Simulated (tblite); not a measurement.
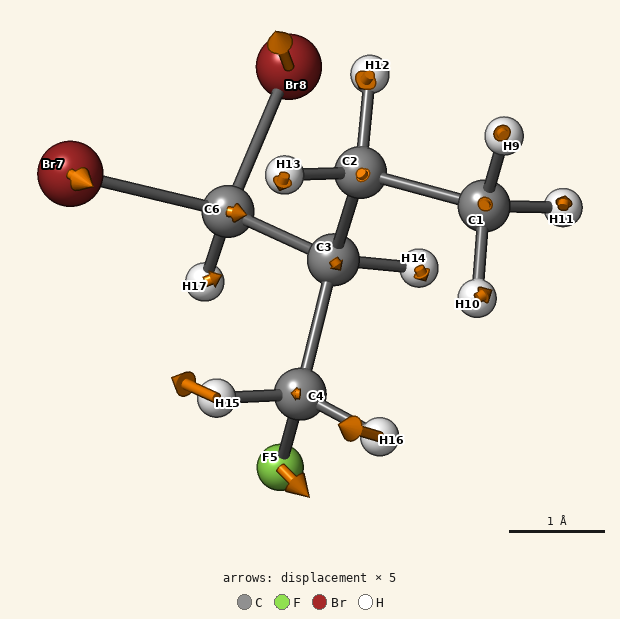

A relaxation of C₅H₉Br₂F. The starting structure is drawn; orange arrows show the displacements, magnified 5 times. The two geometries are superimposed by the best rigid fit.

The picture is a ball-and-stick view, seen from a free direction.

The calculation used tblite 0.8.0, GFN2-xTB geometry optimisation, gas phase. 

**Describe the change and its energy.**

Over 56 geometry steps the energy falls by 0.065 eV. The largest move after the best rigid fit is that of H15, 0.15 Å. Largest moves by element: H 0.15 Å, Br 0.14 Å, F 0.09 Å, C 0.05 Å. Near-neighbour distances that change, for instance: C3–C6 1.550 → 1.524 Å, C2–H13 1.076 → 1.093 Å, C1–C2 1.538 → 1.524 Å, C4–H15 1.085 → 1.095 Å. Among the angles between lasting bonds that change: Br7–C6–Br8 111.7° → 108.8°, Br8–C6–H17 104.1° → 106.2°.

The GFN2-xTB geometry optimisation behind this (17 atoms in its input) needed 1.9 s (wall time) on one thread of Intel Xeon at 2.5 GHz, with a peak memory of 0.18 GiB. The host was shared, so the time is rough.
